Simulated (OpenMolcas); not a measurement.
# BH2Cl− (SMILES [BH2-]Cl): a chain of runs

Aim: a single-point energy (UHF/STO-3G), then a single-point energy (CASSCF(3,3)/STO-3G), then a single-point energy (CASPT2(3,3)/STO-3G), then a single-point energy (SC-NEVPT2(3,3)/STO-3G), then a single-point energy (MRCI(3,3)/STO-3G) of BH2Cl−. 

Program for the calculation: OpenMolcas 26.06.

3 further runs of the same task are left out: 1 that didn't finish, 2 set aside as unsound or not needed.

### 1 Starting point

The species is BH2Cl− (4 atoms), meant as a doublet with charge -1. As SMILES, `[BH2-]Cl`. The B1–H4 distance was set to 3.029 Å, away from the relaxed value. At this shape a bond of the SMILES string is far longer than usual.

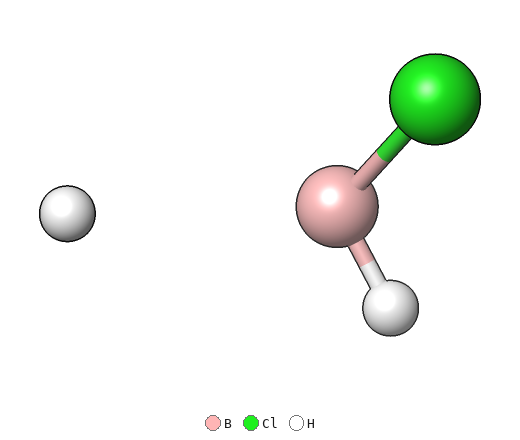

The structure, seen from a chosen angle (boron pink, chlorine green, hydrogen white).

### 2 The energy at UHF/STO-3G (run 1)

Contents of step1.input:

```
* BClH2 Hartree-Fock

&GATEWAY
 BasLib = $CurrDir
 Coord
 4
 angstrom
 B        0.348349      -1.812586       0.375006
 Cl       1.811249      -1.555906       1.597026
 H       -0.542881      -2.370816       0.976906
 H       -0.353460       0.884500      -0.812110
 Basis = STO-3G
 Group = NoSym

&SEWARD

&SCF
 UHF
 Charge = -1
 Spin = 2
 Scramble = 0.25
 PrOrbitals = 1 1
```

The basis set STO-3G is read from a file made from the Basis Set Exchange's data (not shown).

Command:

```sh
$ export MOLCAS_MEM=1860
$ pymolcas step1.input > step1.log
```

The log of the run:

```text
--- Start Module: gateway ---
[...]
--- Stop Module: gateway /rc=_RC_ALL_IS_WELL_ ---
--- Start Module: seward ---
[...]
      Basis functions           16
--- Stop Module: seward /rc=_RC_ALL_IS_WELL_ ---
--- Start Module: scf ---
[...]
       Convergence after  21 Iterations
[...]
::    Total SCF energy                               -479.7837234893
[...]
      Total spin, S                                     0.7944576612
[...]
      Total electronic charge=   25.000000
      Total            charge=   -1.000000
[...]
      Dipole Moment (debye):
      Origin of the operator (angstrom)=    1.3808   -1.5807    1.2531
                   X=  1.9451E+00               Y=  3.1196E-01               Z=  1.6724E+00           Total=  2.5841E+00
      Center of Charge (angstrom)
[...]
--- Stop Module: scf /rc=_RC_ALL_IS_WELL_ ---
[...]
```

It took 1.2 s on 1 thread of Intel Xeon 6975P-C (Granite Rapids), shared host; peak memory 0.37 GiB.

### 3 A single-point energy at CASSCF(3,3)/STO-3G (run 2)

Contents of step2.inp:

```
&GATEWAY
 BasLib
 $CurrDir
 Coord
 4
 angstrom
 B        0.348349      -1.812586       0.375006
 Cl       1.811249      -1.555906       1.597026
 H       -0.542881      -2.370816       0.976906
 H       -0.353460       0.884500      -0.812110
 Basis
 STO-3G
 Group
 NoSym

&SEWARD

&RASSCF
 FileOrb
 $CurrDir/step1.UnaOrb
 Spin
 2
 Nactel
 3 0 0
 Inactive
 11
 Ras2
 3
 OrbListing
 Nothing
```

The basis set STO-3G is read from a file made from the Basis Set Exchange's data (not shown).

Command:

```sh
$ export MOLCAS_MEM=1860
$ pymolcas step2.inp > step2.log
```

The log of the run:

```text
--- Start Module: gateway ---
[...]
--- Stop Module: gateway /rc=_RC_ALL_IS_WELL_ ---
--- Start Module: seward ---
[...]
      Basis functions           16
--- Stop Module: seward /rc=_RC_ALL_IS_WELL_ ---
--- Start Module: rasscf ---
[...]
      Number of active orbitals                  3
[...]
      Spin quantum number                      0.5
[...]
      Active orbitals                            3
[...]
      Number of CSFs                             8
[...]
      Number of root(s) required                 1
[...]
      Convergence after  9 iterations
[...]
      printout of CI-coefficients larger than  0.05 for root  1
      energy=    -479.795246
      conf/sym  111     Coeff  Weight
             2  u20   0.77014 0.59312
             3  20u   0.13278 0.01763
             4  udu  -0.27680 0.07662
             5  02u  -0.05444 0.00296
             6  uud   0.15428 0.02380
             7  u02  -0.52430 0.27489
[...]
      Natural orbitals and occupation numbers for root  1
      sym 1:   1.005344   1.303559   0.691097
      ************************************************************************************************************************
      *                                                    Final results                                                     *
[...]
::    RASSCF root number  1 Total energy:   -479.79524562
[...]
      Total electronic charge=   25.000000
      Total            charge=   -1.000000
[...]
      Dipole Moment (debye):
      Origin of the operator (angstrom)=    1.3808   -1.5807    1.2531
                   X=  2.0627E+00               Y=  4.8774E-01               Z=  9.0942E-01           Total=  2.3064E+00
      Center of Charge (angstrom)
[...]
--- Stop Module: rasscf /rc=_RC_ALL_IS_WELL_ ---
[...]
```

Wall time 1.1 s (1 thread of Intel Xeon 6975P-C (Granite Rapids), shared host); peak memory 0.37 GiB.

### 4 The energy at CASPT2(3,3)/STO-3G (run 3)

Contents of step3.inp:

```
* BClH2 CASPT2

&gateway
 baslib
 $CurrDir
 coord
 4
 angstrom
 B        0.348349      -1.812586       0.375006
 Cl       1.811249      -1.555906       1.597026
 H       -0.542881      -2.370816       0.976906
 H       -0.353460       0.884500      -0.812110
 basis
 STO-3G
 group
 NoSym

&seward

&rasscf
 fileorb
 $CurrDir/step2.RasOrb
 spin
 2
 nactel
 3 0 0
 inactive
 11
 ras2
 3
 orblisting
 Nothing

&caspt2
 imaginary
 0.1
 frozen
 6
```

The basis set STO-3G is read from a file made from the Basis Set Exchange's data (not shown).

Command:

```sh
$ export MOLCAS_MEM=1860
$ pymolcas step3.inp > step3.log
```

The log of the run:

```text
--- Start Module: gateway ---
[...]
--- Stop Module: gateway /rc=_RC_ALL_IS_WELL_ ---
[...]
      Basis functions           16
[...]
--- Start Module: rasscf ---
[...]
      Number of active orbitals                  3
[...]
      Spin quantum number                      0.5
[...]
      Active orbitals                            3
[...]
      Number of CSFs                             8
[...]
      Number of root(s) required                 1
[...]
      Convergence after  4 iterations
[...]
      printout of CI-coefficients larger than  0.05 for root  1
      energy=    -479.795246
      conf/sym  111     Coeff  Weight
             2  u20   0.77014 0.59311
             3  20u   0.13278 0.01763
             4  udu  -0.27680 0.07662
             5  02u  -0.05444 0.00296
             6  uud   0.15428 0.02380
             7  u02  -0.52430 0.27489
[...]
      Natural orbitals and occupation numbers for root  1
      sym 1:   1.005343   1.303558   0.691098
      ************************************************************************************************************************
      *                                                    Final results                                                     *
[...]
::    RASSCF root number  1 Total energy:   -479.79524562
[...]
      Total electronic charge=   25.000000
      Total            charge=   -1.000000
[...]
      Dipole Moment (debye):
      Origin of the operator (angstrom)=    1.3808   -1.5807    1.2531
                   X=  2.0627E+00               Y=  4.8775E-01               Z=  9.0943E-01           Total=  2.3064E+00
      Center of Charge (angstrom)
[...]
--- Stop Module: rasscf /rc=_RC_ALL_IS_WELL_ ---
[...]
      E2 (Variational):          -0.0213900972
      Total energy:            -479.8166357148
[...]
      Reference weight:           0.98886
[...]
::    CASPT2 Root  1     Total energy:   -479.81663571
[...]
```

It took 1.1 s on 1 thread of Intel Xeon 6975P-C (Granite Rapids), shared host; peak memory 0.37 GiB.

### 5 The energy at SC-NEVPT2(3,3)/STO-3G (run 4)

Contents of step4.inp:

```
* BClH2 NEVPT2
>>> EXPORT MOLCAS_PRINT=2

&GATEWAY
  BasLib
  $CurrDir
  Coord
  4
  angstrom
  B        0.348349      -1.812586       0.375006
  Cl       1.811249      -1.555906       1.597026
  H       -0.542881      -2.370816       0.976906
  H       -0.353460       0.884500      -0.812110
  Basis
  STO-3G
  Group
  NoSym

&SEWARD

&RASSCF
  FileOrb
  $CurrDir/step2.RasOrb
  Spin
  2
  Nactel
  3 0 0
  Inactive
  11
  Ras2
  3
  OrbListing
  Nothing

&CASPT2
  SC-NEVPT2
  Frozen
  6
```

The basis set STO-3G is read from a file made from the Basis Set Exchange's data (not shown).

Command:

```sh
$ export MOLCAS_MEM=1860
$ pymolcas step4.inp > step4.log
```

The log of the run:

```text
--- Start Module: gateway ---
[...]
--- Stop Module: gateway /rc=_RC_ALL_IS_WELL_ ---
[...]
      Basis functions           16
[...]
--- Start Module: rasscf ---
[...]
      Number of active orbitals                  3
[...]
      Spin quantum number                      0.5
[...]
      Active orbitals                            3
[...]
      Number of CSFs                             8
[...]
      Number of root(s) required                 1
[...]
      Convergence after  4 iterations
[...]
      printout of CI-coefficients larger than  0.05 for root  1
      energy=    -479.795246
      conf/sym  111     Coeff  Weight
             2  u20   0.77014 0.59311
             3  20u   0.13278 0.01763
             4  udu  -0.27680 0.07662
             5  02u  -0.05444 0.00296
             6  uud   0.15428 0.02380
             7  u02  -0.52430 0.27489
[...]
      Natural orbitals and occupation numbers for root  1
      sym 1:   1.005343   1.303558   0.691098
      ************************************************************************************************************************
      *                                                    Final results                                                     *
[...]
::    RASSCF root number  1 Total energy:   -479.79524562
[...]
      Total electronic charge=   25.000000
      Total            charge=   -1.000000
[...]
      Dipole Moment (debye):
      Origin of the operator (angstrom)=    1.3808   -1.5807    1.2531
                   X=  2.0627E+00               Y=  4.8775E-01               Z=  9.0943E-01           Total=  2.3064E+00
      Center of Charge (angstrom)
[...]
      E2 (Variational):          -0.0209480805
[...]
      E2 (Variational):          -0.0209181739
      Total energy:            -479.8161637915
[...]
      Reference weight:           0.98958
[...]
::    SC-NEVPT2 Root  1     Total energy:   -479.81616379
[...]
```

It took 1.1 s on 1 thread of Intel Xeon 6975P-C (Granite Rapids), shared host; peak memory 0.37 GiB.

### 6 A single-point energy at MRCI(3,3)/STO-3G (run 5)

Contents of step5.input:

```
>>> EXPORT MOLCAS_PRINT=2

&GATEWAY
  BasLib=$CurrDir
  Coord
  4
  angstrom
  B        0.348349      -1.812586       0.375006
  Cl       1.811249      -1.555906       1.597026
  H       -0.542881      -2.370816       0.976906
  H       -0.353460       0.884500      -0.812110
  Basis=STO-3G
  Group=NoSym

&SEWARD

&RASSCF
  FileOrb=$CurrDir/step2.RasOrb
  Spin=2
  Nactel=3 0 0
  Inactive=11
  Ras2=3
  OrbListing=Nothing

&MOTRA
  LumOrb
  Frozen=6

&GUGA
  Electrons=13
  Spin=2
  Inactive=5
  Active=3
  CIAll=1

&MRCI
  SDCI
```

The basis set STO-3G is read from a file made from the Basis Set Exchange's data (not shown).

Command:

```sh
$ export MOLCAS_MEM=1860
$ pymolcas step5.input > step5.log
```

The log of the run:

```text
[...]
      Basis functions           16
[...]
      Number of active orbitals                  3
[...]
      Spin quantum number                      0.5
[...]
      Active orbitals                            3
[...]
      Number of CSFs                             8
[...]
      Number of root(s) required                 1
[...]
      Convergence after  4 iterations
[...]
      printout of CI-coefficients larger than  0.05 for root  1
      energy=    -479.795246
      conf/sym  111     Coeff  Weight
             2  u20   0.77014 0.59311
             3  20u   0.13278 0.01763
             4  udu  -0.27680 0.07662
             5  02u  -0.05444 0.00296
             6  uud   0.15428 0.02380
             7  u02  -0.52430 0.27489
[...]
      Natural orbitals and occupation numbers for root  1
      sym 1:   1.005343   1.303558   0.691098
      ************************************************************************************************************************
      *                                                    Final results                                                     *
[...]
::    RASSCF root number  1 Total energy:   -479.79524562
[...]
      Dipole Moment (debye):
      Origin of the operator (angstrom)=    1.3808   -1.5807    1.2531
                   X=  2.0627E+00               Y=  4.8775E-01               Z=  9.0943E-01           Total=  2.3064E+00
      Center of Charge (angstrom)
[...]
       (But an ACPF correction will be computed)
       USE THE DEFAULT ACPF G-VALUE GFAC=  0.15384615384615385
[...]
                      CI ENERGY:  -479.82634348
[...]
                ACPF CORRECTION:    -0.00067479
[...]
      Total electronic charge=   25.000000
      Total            charge=   -1.000000
[...]
     ACPF CORRECTION:     -0.00067479
[...]
  CI State   1     Total energy:   -479.82634348     QDav:     -0.00080064     QACPF:     -0.00067479
[...]
```

Run time: 1.4 s. Hardware: 1 thread of Intel Xeon 6975P-C (Granite Rapids), shared host; peak memory 0.37 GiB.

### 7 Results

| quantity | value |
| --- | --- |
| run 1, UHF/STO-3G: total energy | -479.78372 Eh |
| run 1, UHF/STO-3G: HOMO energy (highest over α and β) | 2.41 eV |
| run 1, UHF/STO-3G: LUMO energy (lowest over α and β) | 12.67 eV |
| run 1, UHF/STO-3G: ⟨S²⟩ | 1.426 |
| run 2, CASSCF(3,3)/STO-3G: total energy | -479.79525 Eh |
| run 3, CASPT2(3,3)/STO-3G: total energy | -479.81664 Eh |
| run 4, SC-NEVPT2(3,3)/STO-3G: total energy | -479.81616 Eh |
| run 5, MRCI(3,3)/STO-3G: total energy | -479.82634 Eh |

⟨S²⟩ (run 1, UHF/STO-3G) is 1.43 where a pure doublet has 0.75: the reference is spin-contaminated. The run (run 1, UHF/STO-3G) may have ended on a state above the lowest. The HOMO (run 1, UHF/STO-3G) lies at positive energy, 2.41 eV: the electron is unbound at this level or held by a compact basis; values depend on the basis. Mulliken charges (run 2, CASSCF(3,3)/STO-3G) run from -0.58 on Cl2 to -0.03 on H4.
